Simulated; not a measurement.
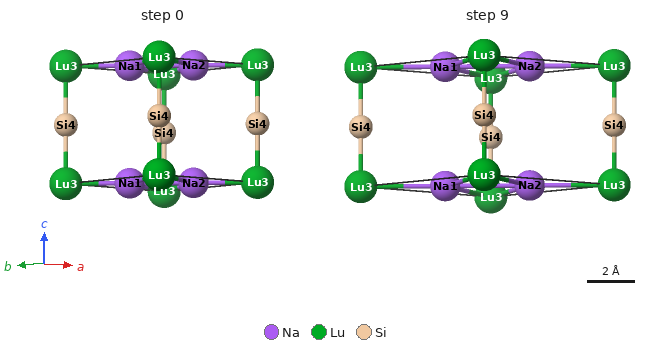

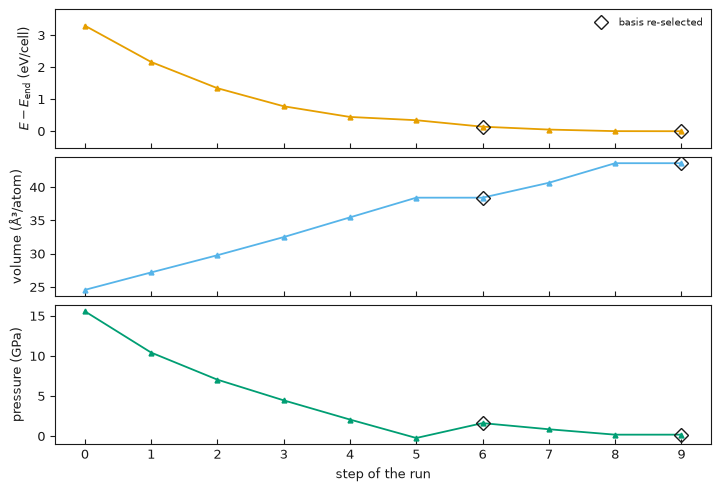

First and last geometry of a relaxation of solid Na$_{2}$LuSi (a generated structure, set up in P6/mmm) (coarse preliminary run), with the history of the run. A ball-and-stick model of the cell of the calculation, seen from a free direction.

Theory: DFT PBE, scalar-relativistic, plane waves, PAW. Settings: plane-wave cutoff 420 eV; k-point mesh 6 × 6 × 4; occupations gaussian; smearing width 0.1 eV; no spin polarisation; cell and atoms relaxed; force threshold 0.04 eV/Å; at most 70 steps.

Did the run converge, and what did it change?

It converged. The energy falls by 3.300 eV per cell of the calculation in 7 accepted moves (9 points after the start). All forces vanish by symmetry, so only the cell relaxes. The pressure goes from 15.58 to 0.19 GPa. At 2 points the geometry stayed and the basis and grid were re-selected for the new cell (energy shift of 0.203 eV per cell of the calculation at most each time). The atoms keep their places relative to the cell (all moves are under 0.005 Å). The volume changes by +77.4 %, with a = b 4.729 → 6.251 Å (+32.2 %), c 5.076 → 5.153 Å (+1.5 %). Some distances before and after: Na1–Na2 2.730 → 3.609 Å, Na1–Lu3 2.730 → 3.609 Å, Lu3–Si4 2.538 → 2.576 Å. The space group stays P6/mmm (No. 191). Cost: 50 s on 1 thread of Arm Neoverse V2, with other jobs on the host, peak memory 0.45 GiB.
